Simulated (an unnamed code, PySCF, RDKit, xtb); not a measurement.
# Solving GaBSiH3Cl, step by step, part 3 of 3

Only the formula GaBSiH3Cl is given. Aim: find the structure of lowest free energy at 298.15 K, then its properties.

xtb, the unnamed code and PySCF; isolated molecules. The steps go on from the part before.

### 15 Frequencies after a tight-binding relaxation (GFN2-xTB)

start.xyz

```xyz
7
c270ar
B     -1.667630     2.047749     1.491032
Cl    -2.516876     1.667546     3.069421
Ga    -0.138653     0.059290     3.122341
Si    -0.964920     0.517679     0.568903
H     -1.791306    -0.724890     0.580991
H     -0.173356     0.645761    -0.682032
H     -1.337785     3.188014     1.389618
```

Command:

```sh
$ xtb start.xyz --gfn 2 --ohess tight
```

Log, cut to the lines that bear on the results:

```text
[...]
         ::                     SUMMARY                     ::
         :::::::::::::::::::::::::::::::::::::::::::::::::::::
         :: total energy             -10.248417043566 Eh    ::
         :: gradient norm              0.000117746510 Eh/a0 ::
         :: HOMO-LUMO gap              2.052003177502 eV    ::
         ::.................................................::
         :: SCC energy               -10.294984970181 Eh    ::
         :: -> isotropic ES            0.030451231683 Eh    ::
         :: -> anisotropic ES          0.003278150130 Eh    ::
         :: -> anisotropic XC          0.000217403992 Eh    ::
         :: -> dispersion             -0.006073181131 Eh    ::
         :: repulsion energy           0.046567926615 Eh    ::
         :: add. restraining           0.000000000000 Eh    ::
         :: total charge              -0.000000000000 e     ::
         :::::::::::::::::::::::::::::::::::::::::::::::::::::
[...]
          | TOTAL ENERGY              -10.248417043576 Eh   |
          | TOTAL ENTHALPY            -10.212674138526 Eh   |
          | TOTAL FREE ENERGY         -10.252457015301 Eh   |
          | GRADIENT NORM               0.000117742510 Eh/α |
[...]
```

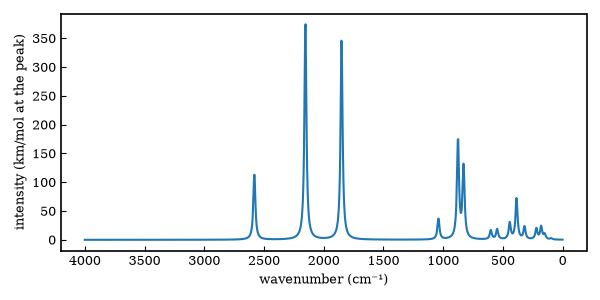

Harmonic infrared spectrum, unscaled, lines broadened by 10 cm⁻¹.

### 16 Electronic excitations (TD-CAM-B3LYP/def2-SVPD)

An in-house driver calls PySCF's response routines at TD-CAM-B3LYP/def2-SVPD; it has no typed input.

Log:

```text
coarse grid: 32744 points
cycle   1  E = -2700.7779604140  dE = -4.328e-01  |g| = 4.218e-01  |ddm| = 2.840e+00
cycle   2  E = -2700.7876825821  dE = -9.722e-03  |g| = 4.669e-01  |ddm| = 1.206e+00
cycle   3  E = -2700.8193888002  dE = -3.171e-02  |g| = 2.717e-02  |ddm| = 5.330e-01
cycle   4  E = -2700.8197483534  dE = -3.596e-04  |g| = 1.396e-02  |ddm| = 9.780e-02
cycle   5  E = -2700.8198340492  dE = -8.570e-05  |g| = 3.795e-03  |ddm| = 2.898e-02
cycle   6  E = -2700.8198444063  dE = -1.036e-05  |g| = 1.925e-03  |ddm| = 1.222e-02
cycle   7  E = -2700.8198468475  dE = -2.441e-06  |g| = 5.139e-04  |ddm| = 5.309e-03
final grid: 64288 points
cycle   8  E = -2700.8198836357  dE = -3.225e-07  |g| = 4.477e-04  |ddm| = 2.603e-03
cycle   9  E = -2700.8198837071  dE = -7.144e-08  |g| = 3.961e-04  |ddm| = 1.295e-03
cycle  10  E = -2700.8198837515  dE = -4.433e-08  |g| = 8.758e-05  |ddm| = 5.573e-04
cycle  11  E = -2700.8198837653  dE = -1.388e-08  |g| = 3.148e-05  |ddm| = 6.126e-04
cycle  12  E = -2700.8198837662  dE = -8.472e-10  |g| = 5.926e-06  |ddm| = 1.331e-04
converged SCF energy = -2700.8198837662

Static polarisability (au): isotropic 106.703, principal 76.264 107.240 136.606

Singlet excitations
state   eV       nm        f      main configurations
  1   2.3310    531.9   0.00707   H->L 0.96
  2   3.0871    401.6   0.00272   H->L+1 0.90
  3   3.9246    315.9   0.20818   H->L+2 0.84
  4   4.8953    253.3   0.06618   H-1->L 0.69, H->L+3 0.08, H-1->L+1 0.08
  5   5.1777    239.5   0.35745   H->L+3 0.83
  6   5.4301    228.3   0.06159   H->L+4 0.78
  7   5.5563    223.1   0.03833   H->L+5 0.64, H->L+4 0.10, H->L+6 0.10
  8   5.9180    209.5   0.01716   H-1->L+1 0.66, H-1->L 0.15

Triplet excitations (Tamm-Dancoff, eV): 1.6439 2.3764 2.9458
```

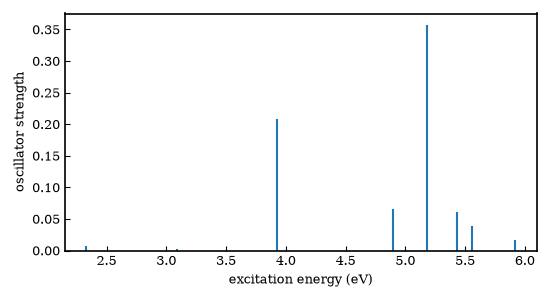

Vertical excitations as sticks.

The roots found:

```tsv
excited state	energy (eV)	strength
1	2.331	0.0071
2	3.087	0.0027
3	3.925	0.2082
4	4.895	0.0662
5	5.178	0.3574
6	5.430	0.0616
7	5.556	0.0383
8	5.918	0.0172
```

### 17 NMR shieldings (GIAO PBE0/pcSseg-1)

An in-house driver calls PySCF's response routines at GIAO PBE0/pcSseg-1; it has no typed input.

Log:

```text
coarse grid: 32744 points
cycle   1  E = -2700.3205533590  dE = -4.567e-01  |g| = 8.926e-01  |ddm| = 2.513e+00
cycle   2  E = -2700.2458665867  dE =  7.469e-02  |g| = 1.061e+00  |ddm| = 1.651e+00
cycle   3  E = -2700.3985864798  dE = -1.527e-01  |g| = 1.003e-01  |ddm| = 1.071e+00
cycle   4  E = -2700.4005752295  dE = -1.989e-03  |g| = 5.931e-02  |ddm| = 2.020e-01
cycle   5  E = -2700.4018824278  dE = -1.307e-03  |g| = 6.452e-03  |ddm| = 7.918e-02
cycle   6  E = -2700.4018942407  dE = -1.181e-05  |g| = 2.333e-03  |ddm| = 1.073e-02
cycle   7  E = -2700.4018956299  dE = -1.389e-06  |g| = 5.803e-04  |ddm| = 3.376e-03
final grid: 64288 points
cycle   8  E = -2700.4019461256  dE =  7.502e-08  |g| = 7.718e-04  |ddm| = 2.341e-03
cycle   9  E = -2700.4019458131  dE =  3.126e-07  |g| = 1.196e-03  |ddm| = 2.957e-03
cycle  10  E = -2700.4019463597  dE = -5.467e-07  |g| = 1.165e-04  |ddm| = 1.752e-03
cycle  11  E = -2700.4019463630  dE = -3.270e-09  |g| = 1.619e-05  |ddm| = 1.404e-04
cycle  12  E = -2700.4019463631  dE = -8.822e-11  |g| = 5.232e-06  |ddm| = 2.799e-05
converged SCF energy = -2700.4019463631

GIAO shielding tensors (ppm)
atom      isotropic    diamagn.    paramagn.     s11        s22        s33       span
  0 B       33.515     196.518    -163.004    -70.564     60.570    110.538    181.102
  1 Cl     628.173    1147.944    -519.770    246.715    568.621   1069.185    822.470
  2 Ga    1357.959    2636.794   -1278.835    156.168   1475.501   2442.209   2286.041
  3 Si     360.212     880.232    -520.020    223.053    410.524    447.059    224.006
  4 H       28.034      27.797       0.237     24.839     25.127     34.135      9.296
  5 H       26.564      27.553      -0.989     23.721     24.328     31.642      7.921
  6 H       25.150      28.751      -3.601     23.859     25.157     26.434      2.576
```

Isotropic shieldings, averaged over atoms that the bond graph makes equivalent (absolute, not shifts):

```tsv
atoms	shielding (ppm)
B1	33.5
Cl2	628.2
Ga3	1358.0
Si4	360.2
H5, H6	27.30
H7	25.15
```

### 18 The cation at the same geometry (PBE0/def2-TZVPD)

input.yaml

```yaml
crystal:
  periodic: [false, false, false]
  atoms:
    - {symbol: B, position_ang: [-1.667630, 2.047749, 1.491032]}
    - {symbol: Cl, position_ang: [-2.516876, 1.667546, 3.069421]}
    - {symbol: Ga, position_ang: [-0.138653, 0.059290, 3.122341]}
    - {symbol: Si, position_ang: [-0.964920, 0.517679, 0.568903]}
    - {symbol: H, position_ang: [-1.791306, -0.724890, 0.580991]}
    - {symbol: H, position_ang: [-0.173356, 0.645761, -0.682032]}
    - {symbol: H, position_ang: [-1.337785, 3.188014, 1.389618]}
basis:
  gaussian: {orbitals: def2-TZVPD}
total_charge: 1
magnetization: {spin_polarized: true, initial_magnetization: 1}
hamiltonian: {xc: {name: PBE0}}
```

Command:

```sh
$ dft run input.yaml --threads 1 --pin off --max-ram 2610MiB --events-out events.jsonl --progress --plain --runs-dir runs
```

Log, cut to the lines that bear on the results:

```text
Warning: RAYON_NUM_THREADS=1 ignored (pool sized by the plan → 1); use --threads N
[... 2 set-up lines as earlier in the session ...]
[...]
1346 factors; their error is unknown
[...]
mean field -73481.57988122 eV, -2700.3982530311 hartree, gradient 5.5e-5 eV, S^2 0.762905; 0 other end points of the search recorded, 0 dependent functions left out
reference -73481.57992245 eV, -2700.3982545464 hartree; 35, 34 occupied and 172, 173 virtual orbitals, 1346 factors
Total energy: -73481.57992245 eV, -2700.3982545464 hartree
```

Wall time 23 s (1 thread of Intel Xeon Platinum 8259CL at 2.50GHz (Skylake/Cascade Lake), shared host); peak memory 0.76 GiB.

Difference from the parent: 7.47 eV.

### 19 The anion at the same geometry (PBE0/def2-TZVPD)

Changes to input.yaml since step 18:

```diff
@@ -12,4 +12,5 @@
   gaussian: {orbitals: def2-TZVPD}
-total_charge: 1
+total_charge: -1
 magnetization: {spin_polarized: true, initial_magnetization: 1}
 hamiltonian: {xc: {name: PBE0}}
+scf: {lower_state_search: "off"}
```

Command:

```sh
$ dft run input.yaml --threads 1 --pin off --max-ram 2610MiB --events-out events.jsonl --progress --plain --runs-dir runs
```

Log, cut to the lines that bear on the results:

```text
Warning: RAYON_NUM_THREADS=1 ignored (pool sized by the plan → 1); use --threads N
[... 2 set-up lines as earlier in the session ...]
[...]
1346 factors; their error is unknown
[...]
mean field -73489.83786817 eV, -2700.7017284539 hartree, gradient 1.0e-6 eV, S^2 0.763852; 0 other end points of the search recorded, 0 dependent functions left out
reference -73489.83791356 eV, -2700.7017301220 hartree; 36, 35 occupied and 171, 172 virtual orbitals, 1346 factors
Total energy: -73489.83791356 eV, -2700.7017301220 hartree
Checks for a lower state left out: stability, starts, cluster_reference, orbital_swaps, neighbouring_geometries, increment
```

Run time: 18 s. Hardware: 1 thread of Intel Xeon Platinum 8259CL at 2.50GHz (Skylake/Cascade Lake), shared host; peak memory 0.66 GiB.

Parent less the species with the added electron: 0.79 eV.

### 20 The triplet at the same geometry (PBE0/def2-TZVPD)

input.yaml

```yaml
crystal:
  periodic: [false, false, false]
  atoms:
    - symbol: B
      position_ang: [-1.667630, 2.047749, 1.491032]
    - symbol: Cl
      position_ang: [-2.516876, 1.667546, 3.069421]
    - symbol: Ga
      position_ang: [-0.138653, 0.059290, 3.122341]
    - symbol: Si
      position_ang: [-0.964920, 0.517679, 0.568903]
    - symbol: H
      position_ang: [-1.791306, -0.724890, 0.580991]
    - symbol: H
      position_ang: [-0.173356, 0.645761, -0.682032]
    - symbol: H
      position_ang: [-1.337785, 3.188014, 1.389618]
basis:
  gaussian: {orbitals: def2-TZVPD}
magnetization: {spin_polarized: true, initial_magnetization: 2}
hamiltonian: {xc: pbe0}
```

Command:

```sh
$ dft run input.yaml --threads 1 --pin off --max-ram 2610MiB --events-out events.jsonl --progress --plain --runs-dir runs
```

Log, cut to the lines that bear on the results:

```text
Warning: RAYON_NUM_THREADS=1 ignored (pool sized by the plan → 1); use --threads N
[... 2 set-up lines as earlier in the session ...]
[...]
1346 factors; their error is unknown
[...]
mean field -73487.46772896 eV, -2700.6146274444 hartree, gradient 2.6e-5 eV, S^2 2.011234; 4 other end points of the search recorded, 0 dependent functions left out
reference -73487.46777161 eV, -2700.6146290120 hartree; 36, 34 occupied and 171, 173 virtual orbitals, 1346 factors
Total energy: -73487.46777161 eV, -2700.6146290120 hartree
```

Wall time 37 s (1 thread of Intel Xeon Platinum 8259CL at 2.50GHz (Skylake/Cascade Lake), shared host); peak memory 0.77 GiB.

It lies 1.58 eV above the singlet.

### 21 Results

This closing draws on all 3 parts.

```
                                               quantity                                                                                 value
                                 lowest structure found                                                            ClB[SiH2][Ga], singlet, C1
                                          next finalist                                    B[Si@H](Cl)[Ga], singlet, 2.1 kcal/mol higher in G
              share at equilibrium, among the finalists                                                                                96.8 %
                                                 funnel  120 starts, 78 minima at GFN2-xTB, 20 screening runs, 2 rescued, 5 relaxed, 3 ranked
harmonic wavenumbers, lowest and highest (B3LYP/6-31G*)                                                                      74 and 2685 cm⁻¹
                    rotational constants, same geometry                                                         0.09593, 0.0716, 0.04353 cm⁻¹
                        dipole moment (PBE0/def2-TZVPD)                                                                                2.00 D
                          HOMO energy (PBE0/def2-TZVPD)                                                                              -5.74 eV
                          LUMO energy (PBE0/def2-TZVPD)                                                                              -2.31 eV
                        HOMO–LUMO gap (PBE0/def2-TZVPD)                                                                               3.43 eV
             lowest excitation (TD-CAM-B3LYP/def2-SVPD)                                                                   2.33 eV (f = 0.007)
           strongest of the states computed, same level                                                                   5.18 eV (f = 0.357)
    lowest triplet excitation, same level, Tamm-Dancoff                                                                               1.64 eV
                             vertical ionisation energy                                                                               7.47 eV
                             vertical electron affinity                                                                               0.79 eV
                          vertical triplet less singlet                                                                              +1.58 eV
```

In words: The lowest structure found is `ClB[SiH2][Ga]`. The margin, 2.1 kcal/mol, is modest. B3LYP/6-31G* and MP2/def2-SVP already put its bonding pattern lowest among the structures in one piece; HF/def2-SVP favours the singlet B[Si@H](Cl)[Ga]. 2 minima inside the window were never screened. The search is not exhaustive (a finite list of starts, one conformer a finalist), so a lower isomer can't be ruled out. Patterns outside the rules of the enumeration were met only by chance. The lowest isomer need not be the one that is made and kept in a bottle, which depends on barriers.
